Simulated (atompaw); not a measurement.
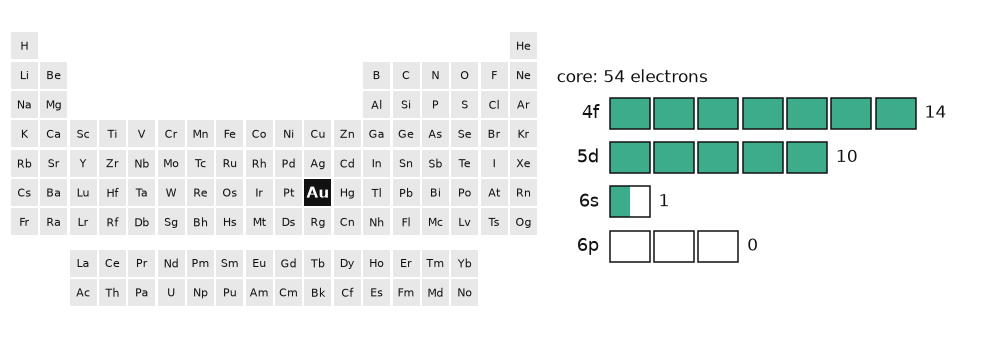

Fig. 1: Left, the place of gold in the periodic table; right, the valence shells of the reference configuration: a box for each of the 2l + 1 orbitals, shaded by the share of the shell that is filled, with the electron count at the right.

**Run report: Au, pseudopotential generation**

Gold (Au, Z = 79), core [Xe], reference valence 4f14 5d10 6s1 6p0, valence charge 25. Level asked for: PAW (atompaw) potential, PBE, scalar-relativistic, made with atompaw 4.2.0.5.

### Input
```
Au 79
GGA-PBE scalarrelativistic loggrid 2001 logderivrange -8 5 326
6 6 5 4 0 0
6 0 1
6 1 0
0 0 0
c
c
c
c
c
v
c
c
c
c
v
c
c
v
v
3
3.00 2.30 2.35 2.85
y
0.05
n
y
3.85
n
y
0.1
n
y
-5.65
n
modrrkj vanderbiltortho besselshape
bessel
3.00
2.20
3.00
3.00
2.20
3.00
1.10
1.10
```

The lines that ask for output files, and the closing END, are left off the end of the input.

Hardware: 1 CPU thread, shared host.

Command:
```bash
atompaw < Au.input > Au.log
```

### Output
```
 Completed calculations for Au (AE)

 Exchange-correlation type: GGA, Perdew-Burke-Ernzerhof

 Radial integration grid is logarithmic
 r0 =   8.6915222E-05 h =   6.8663025E-03   n =      2001 rmax =   8.0000000E+01

 Scalar relativistic calculation

 AEatom converged in  36 iterations
   nz     =  79.00
   delta  =       2.154608752020E-15

 All Electron Orbital energies:
  n  l      occupancy      energy
  1  0      2.0000000E+00 -5.9378521E+03
  2  0      2.0000000E+00 -1.0476448E+03
  3  0      2.0000000E+00 -2.4726992E+02
  4  0      2.0000000E+00 -5.3670024E+01
  5  0      2.0000000E+00 -7.9649805E+00
  6  0      1.0000000E+00 -4.2352027E-01
  2  1      6.0000000E+00 -9.0553555E+02
  3  1      6.0000000E+00 -2.0605964E+02
  4  1      6.0000000E+00 -4.0160219E+01
  5  1      6.0000000E+00 -4.3939233E+00
  6  1      0.0000000E+00 -5.6578727E-02
  3  2      1.0000000E+01 -1.6208668E+02
  4  2      1.0000000E+01 -2.3953048E+01
  5  2      1.0000000E+01 -5.0546820E-01
  4  3      1.4000000E+01 -5.9623463E+00

 Total energy
   Total                    :   -38023.74227563387831

 ---
 Completed calculations for Au (SC)

 Exchange-correlation type: GGA, Perdew-Burke-Ernzerhof

 Radial integration grid is logarithmic
 r0 =   8.6915222E-05 h =   6.8663025E-03   n =      2001 rmax =   8.0000000E+01

 Scalar relativistic calculation

 SCatom converged in   3 iterations
   nz     =  79.00
   delta  =       3.208061757496E-17

 Valence Electron Orbital energies:
  n  l      occupancy      energy
   6  0      1.0000000E+00 -4.2352028E-01
   6  1      0.0000000E+00 -5.6578725E-02
   5  2      1.0000000E+01 -5.0546820E-01
   4  3      1.4000000E+01 -5.9623463E+00

 Total energy
   Total                    :   -38023.74227573828102
   Valence                  :    -1350.32384200043316

 PAW parameters:
       lmax =            3
         rc =    3.0038841556484557
        irc =         1523
   rc_shape =    2.3140009677598217
    rc_vloc =    2.3621629898802050
    rc_core =    2.8629158324224671
   Vloc: truncated form - Vps(r)=A.sin(qr)/r for r<rc
   Projector type: modified RKKJ projectors + Vanderbilt ortho.
   Bessel compensation charge shape zeroed at   2.3140E+00

 Number of basis functions     8
 No.   n  nodes  l      Energy         Cp coeff         Occ
  1    6    5    0   -0.4235203E+00 -0.1464332E+01  0.1000000E+01
  2  999    6    0    0.5000000E-01  0.6161868E+00  0.0000000E+00
  3    6    4    1   -0.5657872E-01 -0.6518192E+02  0.0000000E+00
  4  999    5    1    0.3850000E+01 -0.7488872E+00  0.0000000E+00
  5    5    2    2   -0.5054682E+00 -0.4514888E+01  0.1000000E+02
  6  999    3    2    0.1000000E+00 -0.5812127E+01  0.0000000E+00
  7    4    0    3   -0.5962346E+01  0.1967946E+00  0.1400000E+02
  8  999    1    3   -0.5650000E+01  0.7062651E+02  0.0000000E+00

 Eigenvalues of overlap operator (in the basis of projectors):
    1       -1.50930429E-02
    2        1.04160688E-01
    3        6.47207252E-01
    4        7.06823800E-01
    5        9.32410121E-01
    6        2.04412729E+01
    7        1.34675257E+03
    8        6.25341894E+04

The overlap operator has at least one negative eigenvalue!
It might be not positive definite...
Program is stopping.
This probably means that your projectors are too similar
or that your PAW basis is incomplete.
Advice: try to change your input parameters (f.i. : reference energies).
```

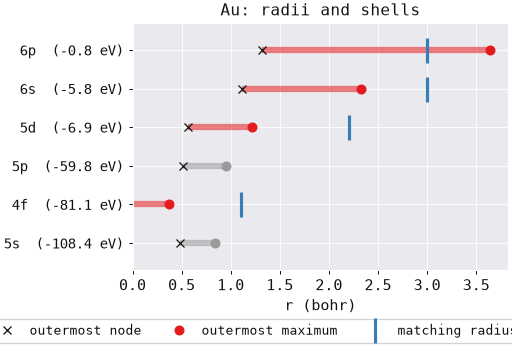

Fig. 2: Outer shells of the all-electron reference atom: each bar runs from the outermost node (or the nucleus) to the outermost maximum of u(r); the tick is the radius chosen for the pseudo-wave. Shells without a tick have no pseudo-wave of their own. Levels, nodes and maxima are from ld1.x, scalar-relativistic.

- Radii against the shells: 4f: 1.10 bohr, outside the maximum; 5d: 2.20 bohr, outside the maximum; 6s: 3.00 bohr, outside the maximum; 6p: 3.00 bohr, between node and maximum.

### Outcome

- outcome: ended with an error
- wall time: 8 s

### Diagnosis

The generator stopped with the message “atompaw: The overlap operator has at least one negative eigenvalue!”. In words: the overlap operator built from these waves and projectors is not positive definite.
